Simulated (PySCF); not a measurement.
```xyz
15
charge 0, multiplicity 1
C     2.8392    1.0526    0.3586
C     1.7169    0.7027   -0.4925
C     0.7913    0.2744   -1.1459
Ge   -0.9028   -0.2684   -1.8845
N    -2.2687   -0.8552   -0.7754
Ge   -2.1103   -0.1765    0.8957
H     3.5914    0.2763    0.3757
H     3.3278    1.9675   -0.0245
H     2.3834    1.3218    1.3192
H    -1.4943    0.8331   -2.6525
H    -0.6985   -1.4597   -2.8052
H    -2.2347   -1.8621   -0.6758
H    -1.6638    1.2170    0.7721
H    -0.9546   -0.6106    1.7309
H    -3.4346   -0.1951    1.6437
```

Geometry: a frame of a GFN2-xTB molecular-dynamics simulation, not a minimum.

Describe the molecule in this file.

It has 15 atoms: 3 carbon, 9 hydrogen, 2 germanium and 1 nitrogen (C3H9Ge2N). SMILES: `CC#[C][GeH2][NH][GeH3]`. Among its groups: alkyne. Coordination, clear cases only: 1 C tetrahedral; 1 C linear; 1 Ge tetrahedral; 1 N trigonal pyramidal.

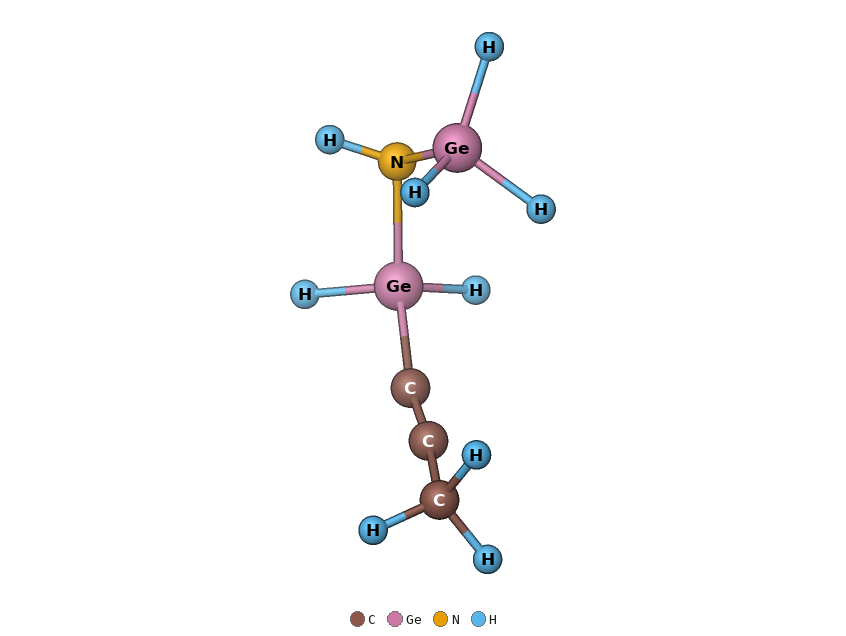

Time and hardware: the PBE0/pcSseg-1 NMR shielding run behind this (15 atoms in its input) took 76 s of wall time on one thread (processor not recorded).
